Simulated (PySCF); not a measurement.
# CoCl₃: ligand-field states

What do calculations give for the ligand-field states of CoCl₃?

Programs: PySCF 2.14.0, with routines of our own; each step states its level. All values are computed. Atoms count from 0.

### Step 1. The system as given

4 atoms, charge 0, states of the metal's open shell are computed; geometry from: model geometry, bond lengths from ionic radii.

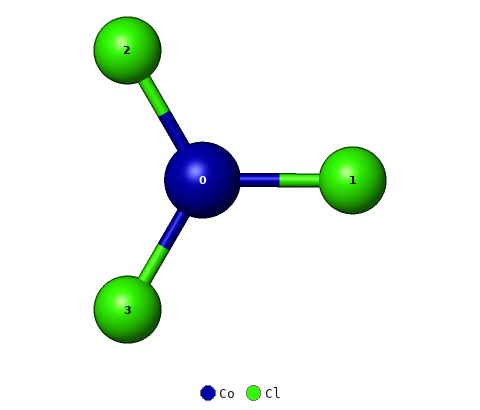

The starting geometry (cobalt blue, chlorine green); sticks join atoms by distance alone.

### Step 2. Ligand-field states: state-averaged CASSCF

What the job is given:

```
{"job": {"kind": "lf", "basis": {"metal": "x2c-TZVPall", "ligand": "x2c-SVPall"}, "nevpt": true}, "charge": 0, "metal": "Co", "open_shell": "d6"}
Co     0.000000     0.000000     0.000000
Cl     2.140000     0.000000     0.000000
Cl    -1.070000     1.853294     0.000000
Cl    -1.070000    -1.853294     0.000000
```

With the program's defaults for keys left out, this is: state-averaged CASSCF of the metal d shell, SC-NEVPT2 on the averaged canonical orbitals, state-interaction spin-orbit coupling.

The run is started by

```sh
OMP_NUM_THREADS=1 python lf_run.py task.json out
```

This one command runs all jobs of the session in turn.

Standard output:

```text
basis functions 102, electrons 78, active (6e, 5o)
stage 1: DIIS on the effective Fock matrix, level shift 0.30
cycle   1  E = -2766.1888837604  dE = -2.766e+03  max|g| = 3.640e+00
cycle   2  E = -2770.9468801158  dE = -4.758e+00  max|g| = 2.028e+00
cycle   3  E = -2772.6898907480  dE = -1.743e+00  max|g| = 2.082e+00
cycle   4  E = -2773.7700251033  dE = -1.080e+00  max|g| = 3.967e-01
cycle   5  E = -2773.9863080121  dE = -2.163e-01  max|g| = 1.743e-01
cycle   6  E = -2773.9617927708  dE =  2.452e-02  max|g| = 2.842e-01
cycle   7  E = -2773.9713353757  dE = -9.543e-03  max|g| = 1.819e-01
cycle   8  E = -2773.8760609423  dE =  9.527e-02  max|g| = 3.151e-01
cycle   9  E = -2773.0043567067  dE =  8.717e-01  max|g| = 8.965e-01
cycle  10  E = -2771.8144262878  dE =  1.190e+00  max|g| = 1.396e+00
cycle  11  E = -2771.1519399365  dE =  6.625e-01  max|g| = 1.705e+00
cycle  12  E = -2770.8578668404  dE =  2.941e-01  max|g| = 1.843e+00
cycle  13  E = -2770.7322458220  dE =  1.256e-01  max|g| = 1.900e+00
cycle  14  E = -2770.7006637266  dE =  3.158e-02  max|g| = 1.896e+00
cycle  15  E = -2770.5674157464  dE =  1.332e-01  max|g| = 1.955e+00
stage 2: quasi-Newton rotations from the point of smallest gradient
cycle  17  E = -2774.0076142198  dE = -2.131e-02  max|g| = 2.269e-01
cycle  18  E = -2774.0241720942  dE = -1.656e-02  max|g| = 1.318e-01
cycle  19  E = -2774.0449285361  dE = -2.076e-02  max|g| = 5.184e-02
cycle  20  E = -2774.0463060187  dE = -1.377e-03  max|g| = 5.000e-03
cycle  21  E = -2774.0463434200  dE = -3.740e-05  max|g| = 9.559e-04
cycle  22  E = -2774.0463444971  dE = -1.077e-06  max|g| = 2.699e-04
cycle  23  E = -2774.0463446075  dE = -1.103e-07  max|g| = 5.507e-05
cycle  24  E = -2774.0463446227  dE = -1.523e-08  max|g| = 2.466e-05
cycle  25  E = -2774.0463446236  dE = -9.031e-10  max|g| = 5.914e-06
converged average energy = -2774.0463446236

 mult deg   label        CASSCF/cm-1   NEVPT2/cm-1
   5   1   5A1'                0.0           0.0
   5   2   5E''             1505.2        4339.2
   5   2   5E'             10011.6       17303.8
   3   2   3E'             20905.1       17630.9
   3   1   3A2''           20916.5       18036.1
   3   1   3A1''           20849.1       18098.2
   3   2   3E''            22898.6       18935.4
   3   2   3E'             21470.1       20060.0
   3   1   3A2'            24270.4       22405.9
   3   2   3E''            21680.1       22865.1
   3   2   3E'             25979.8       24861.0
   3   2   3E''            24543.3       25385.8
   3   1   3A1'            27764.5       25543.5
   3   2   3E''            27036.3       27508.7
   3   1   3A2''           28124.3       27942.7
   3   1   3A1''           28631.2       28127.8
   3   1   3A2'            25999.9       28747.4
   1   1   1A1'            32408.2       29147.0
   1   1   1A1'            31423.7       29727.0
   1   1   1A2'            31445.7       29779.5
   1   2   1E''            32962.9       30716.8
   1   1   1A2''           36991.2       31763.6
   1   1   1A1''           36903.2       32084.6
   1   2   1E''            32728.0       33420.3
   1   2   1E'             39236.2       33734.0
   3   1   3A2'            31244.0       33823.6
   1   2   1E'             34234.1       34230.4
   1   2   1E'             33996.5       34594.8
   3   2   3E''            33290.2       35167.7
   1   1   1A1'            40063.7       36127.8
   1   1   1A1''           35003.9       36260.1
   1   1   1A2''           34844.9       36636.8
   3   2   3E''            39044.8       37920.6
   1   2   1E'             38250.7       38342.6
   3   2   3G              34969.8       39519.9
   3   2   3E'             34684.7       39549.2
   1   2   1E''            38520.6       40618.0
   3   2   3E'             35891.0       40685.4
   1   1   1A1'            38666.5       40830.6
   1   2   1E'             40534.6       42392.8
   1   1   1A2''           45904.0       42810.6
   1   1   1A1''           46106.7       42858.6
   3   2   3E'             41119.6       43571.3
   1   2   1E''            46238.8       43641.0
   3   1   3A1'            42733.8       45715.0
   1   2   1E'             53351.5       51537.3
   3   1   3A1''           57704.1       52883.1
   3   1   3A2''           57691.7       52984.6
   1   1   1A1'            53461.8       54067.1
   3   1   3A2'            61480.7       55557.6
   1   2   1E''            57020.6       56798.3
   3   2   3E''            60422.0       57598.2
   1   1   1A1'            69063.0       59396.8
   1   1   1A2'            58875.6       59569.6
   3   2   3E'             63480.6       60031.5
   1   2   1E'             69205.2       63713.3
   1   2   1E''            71157.7       66327.7
   1   1   1A1''           71686.6       70422.8
   1   1   1A2''           72177.4       70837.9
   1   2   1E'             72977.5       71019.0

spin-orbit levels / cm-1
      0.00  x1  5A1' 0.98
     12.97  x2  5A1' 0.99
     51.96  x2  5A1' 0.99
   4132.43  x2  5E'' 1.00
   4286.90  x2  5E'' 0.99
   4432.03  x2  5E'' 0.99
   4547.12  x1  5E'' 1.00
   4597.48  x1  5E'' 0.98
   4704.33  x2  5E'' 0.99
  16882.40  x2  5E' 0.99
  17128.81  x1  5E' 0.97
  17131.78  x1  5E' 0.97
  17171.26  x2  3E' 0.92 3E'' 0.07
  17249.88  x2  3E' 0.60 3A2'' 0.17 3A1'' 0.16
  17368.44  x2  5E' 0.95 3E' 0.03
  17567.26  x2  5E' 0.97
  17603.16  x1  3A2'' 0.52 3E' 0.44
  17618.84  x1  3A1'' 0.48 3E' 0.48
  17703.47  x1  5E' 0.89 3E'' 0.10
  17719.56  x1  5E' 0.93 3E'' 0.07
  18228.74  x2  3A2'' 0.71 3A1'' 0.20 3E' 0.05
  18318.84  x2  3A1'' 0.61 3E' 0.25 3A2'' 0.09
  18532.91  x1  3E'' 0.86 5E' 0.10
  18560.81  x1  3E' 0.55 3A2'' 0.42
  18607.18  x1  3E' 0.51 3A1'' 0.45 3E' 0.03
  18692.10  x1  3E'' 0.93 5E' 0.07
  19142.20  x2  3E'' 0.90 3E' 0.07
  19562.01  x2  3E'' 0.91 3E' 0.07
  20079.13  x2  3E' 0.98
  20200.00  x2  3E' 0.93
```

Run time: 9.3 s. Hardware: 1 thread of Arm Neoverse V1, shared host; peak memory 0.26 GiB.

From this job:

| quantity | value |
| --- | --- |
| spin-orbit constant ζ | 500 cm⁻¹ |

Powder susceptibility:

```
T (K)  χT (cm³ K/mol)  μ(eff)
    2           0.750    2.45
    5           1.778    3.77
   10           2.635    4.59
   20           3.083    4.96
   30           3.224    5.08
   50           3.319    5.15
   75           3.352    5.18
  100           3.364    5.19
  150           3.376    5.20
  200           3.384    5.20
  250           3.392    5.21
  300           3.401    5.21
```

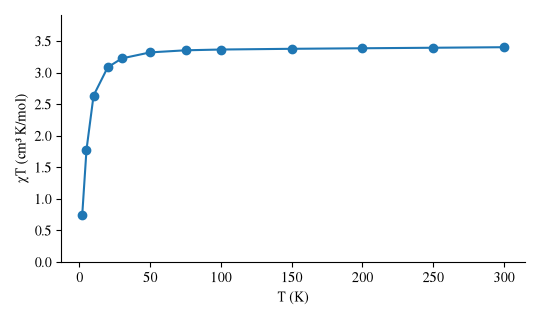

χT against temperature.

### Step 3. Ligand-field states: state-averaged CASSCF (pyramidal angle at 95°)

What the job is given:

```
{"job": {"kind": "lf", "basis": {"metal": "x2c-TZVPall", "ligand": "x2c-SVPall"}, "nevpt": true, "reuse": true}, "charge": 0, "metal": "Co", "open_shell": "d6"}
Co     0.000000     0.000000     0.000000
Cl     2.131857     0.000000    -0.186513
Cl    -1.065928     1.846242    -0.186513
Cl    -1.065928    -1.846242    -0.186513
```

Level: state-averaged CASSCF of the metal d shell, SC-NEVPT2 on the averaged canonical orbitals, state-interaction spin-orbit coupling.

Standard output:

```text
basis functions 102, electrons 78, active (6e, 5o)
start from the orbitals of the previous structure
stage 1: DIIS on the effective Fock matrix, level shift 0.30
cycle   1  E = -2773.6190817503  dE = -2.774e+03  max|g| = 8.680e-01
cycle   2  E = -2773.7810608704  dE = -1.620e-01  max|g| = 3.031e-01
cycle   3  E = -2773.9113388720  dE = -1.303e-01  max|g| = 5.789e-01
cycle   4  E = -2773.8877015997  dE =  2.364e-02  max|g| = 2.806e-01
cycle   5  E = -2773.8753039661  dE =  1.240e-02  max|g| = 2.522e-01
cycle   6  E = -2773.9026228340  dE = -2.732e-02  max|g| = 2.017e-01
cycle   7  E = -2773.9570299571  dE = -5.441e-02  max|g| = 1.304e-01
cycle   8  E = -2774.0148089686  dE = -5.778e-02  max|g| = 1.608e-01
cycle   9  E = -2774.0191519424  dE = -4.343e-03  max|g| = 1.375e-01
cycle  10  E = -2773.9845618036  dE =  3.459e-02  max|g| = 1.498e-01
cycle  11  E = -2773.6301573005  dE =  3.544e-01  max|g| = 4.913e-01
cycle  12  E = -2773.0923876518  dE =  5.378e-01  max|g| = 8.369e-01
cycle  13  E = -2772.2349445461  dE =  8.574e-01  max|g| = 1.280e+00
cycle  14  E = -2771.6119196513  dE =  6.230e-01  max|g| = 1.530e+00
cycle  15  E = -2771.2327751670  dE =  3.791e-01  max|g| = 1.669e+00
stage 2: quasi-Newton rotations from the point of smallest gradient
cycle  17  E = -2773.9964350267  dE = -3.941e-02  max|g| = 2.067e-01
cycle  18  E = -2774.0366242279  dE = -4.019e-02  max|g| = 8.999e-02
cycle  20  E = -2774.0426695535  dE = -6.045e-03  max|g| = 5.891e-02
cycle  21  E = -2774.0431860273  dE = -5.165e-04  max|g| = 4.795e-02
cycle  22  E = -2774.0447677128  dE = -1.582e-03  max|g| = 4.474e-03
cycle  23  E = -2774.0448198454  dE = -5.213e-05  max|g| = 1.516e-03
cycle  24  E = -2774.0448284467  dE = -8.601e-06  max|g| = 4.230e-04
cycle  25  E = -2774.0448287759  dE = -3.291e-07  max|g| = 1.159e-04
cycle  26  E = -2774.0448288446  dE = -6.879e-08  max|g| = 3.266e-05
cycle  27  E = -2774.0448288457  dE = -1.095e-09  max|g| = 8.969e-06
converged average energy = -2774.0448288457

 mult deg   label        CASSCF/cm-1   NEVPT2/cm-1
   5   1   5A1                 0.0           0.0
   5   2   5E               1534.2        4337.3
   5   2   5E               9921.5       17186.1
   3   2   3E              20448.8       17505.5
   3   1   3A2             20644.3       17533.2
   3   1   3A1             20947.4       18110.1
   3   2   3E              22978.2       19377.0
   3   2   3E              21324.9       19579.4
   3   2   3E              21960.7       22494.9
   3   1   3A2             24371.2       22512.4
   3   2   3E              24629.4       25362.6
   3   2   3E              26020.4       25495.6
   3   1   3A1             27400.7       25657.4
   3   2   3E              27165.6       27313.1
   3   1   3A1             28298.9       27505.0
   1   1   1A1             31045.3       28162.8
   1   1   1A1             31930.6       28203.4
   3   1   3A2             28800.3       28506.8
   3   1   3A2             25866.5       28682.6
   1   1   1A2             31122.0       28800.5
   1   2   1E              32413.0       31244.7
   1   2   1E              32629.0       31331.6
   1   1   1A2             37171.0       33068.9
   3   1   3A2             31169.2       33767.8
   1   2   1E              39239.2       33821.8
   1   2   1E              34112.3       33964.4
   1   1   1A1             37558.4       34291.9
   3   2   3E              33114.8       35024.5
   1   2   1E              34195.8       35205.4
   1   1   1A2             35012.2       36368.7
   1   1   1A1             34827.5       36421.7
   1   1   1A1             40356.7       36485.8
   3   2   3E              38948.1       37946.0
   3   1   3A1             34933.9       39352.1
   3   2   3E              34584.1       39410.0
   3   1   3A2             34931.6       39502.1
   1   2   1E              38656.9       39559.7
   1   2   1E              38404.8       40129.4
   1   1   1A1             38578.5       40324.3
   3   2   3E              35793.7       40471.8
   1   2   1E              40567.5       42477.8
   1   1   1A2             45946.9       42478.0
   1   1   1A1             45758.2       42577.6
   3   2   3E              41063.9       43396.5
   1   2   1E              46216.0       43539.3
   3   1   3A1             42568.6       45489.4
   1   1   1F              53258.9       51380.3
   1   2   1D              53256.1       52624.3
   3   1   3A2             57612.3       52745.1
   3   1   3A1             57670.9       52937.6
   3   1   3A2             61372.0       55430.2
   1   2   1E              56917.5       56632.3
   3   2   3E              60311.7       57392.4
   1   1   1A2             58680.1       59310.2
   1   1   1A1             68878.6       59658.6
   3   2   3E              63370.2       59912.8
   1   2   1E              68849.4       63316.5
   1   2   1E              71202.8       66436.2
   1   1   1A2             71596.6       70255.2
   1   1   1A1             72173.8       70535.4

spin-orbit levels / cm-1
      0.00  x1  5A1 0.98
     13.07  x2  5A1 0.99
     52.36  x2  5A1 0.99
   4135.14  x2  5E 1.00
   4287.68  x2  5E 0.99
   4430.68  x2  5E 0.99
   4543.59  x1  5E 1.00
   4593.47  x1  5E 0.98
   4697.76  x2  5E 0.99
  16765.55  x2  5E 0.98
  16994.67  x1  5E 0.86 3A2 0.09 3E 0.04
  17012.73  x1  5E 0.98
  17093.84  x2  3E 0.47 3A2 0.34 5E 0.09
  17212.76  x1  3A2 0.52 3E 0.30 5E 0.16
  17213.36  x2  3E 0.81 5E 0.14
  17269.09  x2  5E 0.78 3E 0.18
  17455.85  x2  5E 0.97
  17529.75  x1  3E 0.55 3A1 0.25 5E 0.19
  17634.52  x1  5E 0.94 3A2 0.03
  17646.78  x1  5E 0.79 3A1 0.10 3E 0.08
  17864.60  x2  3A2 0.59 3E 0.30 3A1 0.06
  18164.38  x1  3E 0.65 3A2 0.32
  18228.90  x2  3A1 0.79 3E 0.15 3E 0.04
  18327.51  x1  3A1 0.54 3E 0.35 3E 0.05
  18916.20  x1  3E 0.88 3E 0.05
  19102.62  x1  3E 0.89 3E 0.07
  19508.53  x2  3E 0.84 3E 0.09
  19575.28  x2  3E 0.67 3E 0.30
  19725.62  x1  3E 0.91 3E 0.05 3A2 0.03
  19748.91  x2  3E 0.91 3A1 0.04
```

Wall time 6 s (1 thread of Arm Neoverse V1, shared host); peak memory 0.25 GiB.

In short:

| quantity | value |
| --- | --- |
| spin-orbit constant ζ | 499 cm⁻¹ |

Powder susceptibility:

```
T (K)  χT (cm³ K/mol)  μ(eff)
    2           0.743    2.44
   20           3.078    4.96
  100           3.362    5.18
  300           3.399    5.21
```

### Step 4. Ligand-field states: state-averaged CASSCF (pyramidal angle at 100°)

What the job is given:

```
{"job": {"kind": "lf", "basis": {"metal": "x2c-TZVPall", "ligand": "x2c-SVPall"}, "nevpt": true, "reuse": true}, "charge": 0, "metal": "Co", "open_shell": "d6"}
Co     0.000000     0.000000     0.000000
Cl     2.107489     0.000000    -0.371607
Cl    -1.053744     1.825139    -0.371607
Cl    -1.053744    -1.825139    -0.371607
```

Method: state-averaged CASSCF of the metal d shell, SC-NEVPT2 on the averaged canonical orbitals, state-interaction spin-orbit coupling.

Standard output:

```text
basis functions 102, electrons 78, active (6e, 5o)
start from the orbitals of the previous structure
stage 1: DIIS on the effective Fock matrix, level shift 0.30
cycle   1  E = -2773.6223971605  dE = -2.774e+03  max|g| = 8.132e-01
cycle   2  E = -2773.8135770519  dE = -1.912e-01  max|g| = 2.617e-01
cycle   3  E = -2773.9395574835  dE = -1.260e-01  max|g| = 4.938e-01
cycle   4  E = -2773.8388880145  dE =  1.007e-01  max|g| = 2.896e-01
cycle   5  E = -2773.7254076756  dE =  1.135e-01  max|g| = 3.522e-01
cycle   6  E = -2773.5463173512  dE =  1.791e-01  max|g| = 4.909e-01
cycle   7  E = -2773.5655803354  dE = -1.926e-02  max|g| = 4.660e-01
cycle   8  E = -2773.6461219596  dE = -8.054e-02  max|g| = 4.071e-01
cycle   9  E = -2773.7404728534  dE = -9.435e-02  max|g| = 3.466e-01
cycle  10  E = -2773.9188463850  dE = -1.784e-01  max|g| = 1.495e-01
cycle  11  E = -2773.8355908899  dE =  8.326e-02  max|g| = 2.809e-01
cycle  12  E = -2773.6439067353  dE =  1.917e-01  max|g| = 4.335e-01
cycle  13  E = -2773.5318578893  dE =  1.120e-01  max|g| = 5.031e-01
cycle  14  E = -2773.3551754820  dE =  1.767e-01  max|g| = 6.094e-01
cycle  15  E = -2773.2318189833  dE =  1.234e-01  max|g| = 6.671e-01
stage 2: quasi-Newton rotations from the point of smallest gradient
cycle  18  E = -2773.9705370546  dE = -5.169e-02  max|g| = 1.030e-01
cycle  19  E = -2774.0289014342  dE = -5.836e-02  max|g| = 8.207e-02
cycle  20  E = -2774.0390034185  dE = -1.010e-02  max|g| = 3.660e-02
cycle  21  E = -2774.0400183595  dE = -1.015e-03  max|g| = 8.745e-03
cycle  22  E = -2774.0401770598  dE = -1.587e-04  max|g| = 2.858e-03
cycle  23  E = -2774.0402049244  dE = -2.786e-05  max|g| = 1.260e-03
cycle  24  E = -2774.0402073472  dE = -2.423e-06  max|g| = 5.319e-04
cycle  25  E = -2774.0402076909  dE = -3.437e-07  max|g| = 9.461e-05
cycle  26  E = -2774.0402077195  dE = -2.860e-08  max|g| = 3.015e-05
cycle  27  E = -2774.0402077258  dE = -6.281e-09  max|g| = 2.157e-05
cycle  28  E = -2774.0402077265  dE = -6.471e-10  max|g| = 1.079e-05
cycle  29  E = -2774.0402077266  dE = -9.868e-11  max|g| = 2.117e-06
converged average energy = -2774.0402077266

 mult deg   label        CASSCF/cm-1   NEVPT2/cm-1
   5   1   5A1                 0.0           0.0
   5   2   5E               1615.1        4327.0
   3   1   3A2             20107.3       16126.5
   3   2   3E              19730.1       16256.3
   5   2   5E               9662.1       16845.6
   3   1   3A1             21029.5       18323.5
   3   2   3E              20932.6       18405.0
   3   2   3E              23174.3       21029.6
   3   2   3E              22099.1       21773.0
   3   1   3A2             24477.5       22641.2
   1   1   1A1             29589.8       23050.5
   3   1   3A1             26684.2       24787.6
   3   2   3E              24964.9       25311.1
   3   2   3E              26077.2       26564.4
   1   1   1A2             30313.0       26657.2
   3   2   3E              27536.2       27279.8
   3   1   3A1             28455.4       27390.1
   1   2   1E              31350.6       28225.6
   3   1   3A2             25684.8       28646.3
   1   1   1A1             31591.6       28918.7
   3   1   3A2             29166.3       29345.7
   1   2   1E              32246.4       31042.1
   1   2   1E              33994.9       33034.3
   3   1   3A2             30953.8       33594.8
   3   2   3E              32611.0       34606.8
   1   2   1E              39381.3       35368.0
   1   1   1A2             37804.0       35460.5
   1   1   1A1             34731.1       35981.6
   1   2   1E              34260.7       36349.4
   1   1   1A2             35013.9       36458.9
   1   2   1I              38410.9       37300.1
   3   2   3E              38639.1       37912.0
   1   1   1A1             41408.4       38134.6
   3   2   3E              34289.1       39006.8
   1   1   1I              38412.7       39098.9
   3   1   3A2             34849.2       39127.5
   3   1   3A1             34830.0       39222.6
   3   2   3E              35542.4       39934.2
   1   2   1E              39003.4       40799.1
   1   1   1A1             38236.5       41108.9
   1   1   1A2             45504.7       41350.4
   1   1   1A1             45345.8       42017.7
   1   2   1E              40782.1       42774.4
   3   2   3E              40913.3       42925.8
   1   2   1E              46173.3       43295.1
   3   1   3A1             42086.1       44820.8
   1   2   1E              52985.6       50924.7
   3   1   3A2             57340.8       52341.9
   3   1   3A1             57610.4       52810.4
   1   1   1A1             52634.9       53264.7
   3   1   3A2             61056.8       55041.0
   1   2   1E              56618.7       56160.7
   3   2   3E              59969.2       56765.2
   1   1   1A2             58105.2       58546.4
   3   2   3E              63061.9       59549.6
   1   1   1A1             68309.3       60128.7
   1   2   1E              67930.6       62229.4
   1   2   1E              71200.0       66654.2
   1   1   1A2             71327.9       69742.6
   1   1   1A1             72175.5       69821.9

spin-orbit levels / cm-1
      0.00  x1  5A1 0.98
     13.32  x2  5A1 0.99
     53.39  x2  5A1 0.99
   4136.43  x2  5E 1.00
   4282.99  x2  5E 0.99
   4419.86  x2  5E 0.99
   4526.63  x1  5E 1.00
   4575.51  x1  5E 0.98
   4672.69  x2  5E 0.99
  15827.71  x1  3A2 0.67 3E 0.32
  15857.50  x1  3A2 0.55 3E 0.42
  15857.55  x1  3A2 0.55 3E 0.42
  16069.83  x2  3E 0.97
  16438.08  x2  5E 0.96
  16447.43  x1  3E 0.91 5E 0.05 3A1 0.03
  16596.57  x2  3E 0.51 3A2 0.43 5E 0.04
  16691.26  x1  5E 0.98
  16694.38  x1  5E 0.95 3E 0.04
  16798.81  x1  3E 0.65 3A2 0.30 5E 0.03
  16914.77  x2  5E 0.99
  17121.78  x2  5E 0.98
  17313.36  x1  5E 0.97
  17317.41  x1  5E 0.97
  18053.61  x1  3A1 0.49 3E 0.47
  18160.84  x1  3A1 0.56 3E 0.41
  18160.91  x1  3A1 0.56 3E 0.41
  18396.90  x1  3E 0.96
  18509.95  x1  3E 0.97
  18510.07  x1  3E 0.97
  18767.91  x2  3E 0.56 3A1 0.41
```

It took 6.2 s on 1 thread of Arm Neoverse V1, shared host; peak memory 0.26 GiB.

Key values:

```
             quantity     value
spin-orbit constant ζ  498 cm⁻¹
```

Powder susceptibility:

```
T (K)  χT (cm³ K/mol)  μ(eff)
    2           0.728    2.41
   20           3.064    4.95
  100           3.357    5.18
  300           3.394    5.21
```

[end of part 1 of 2]
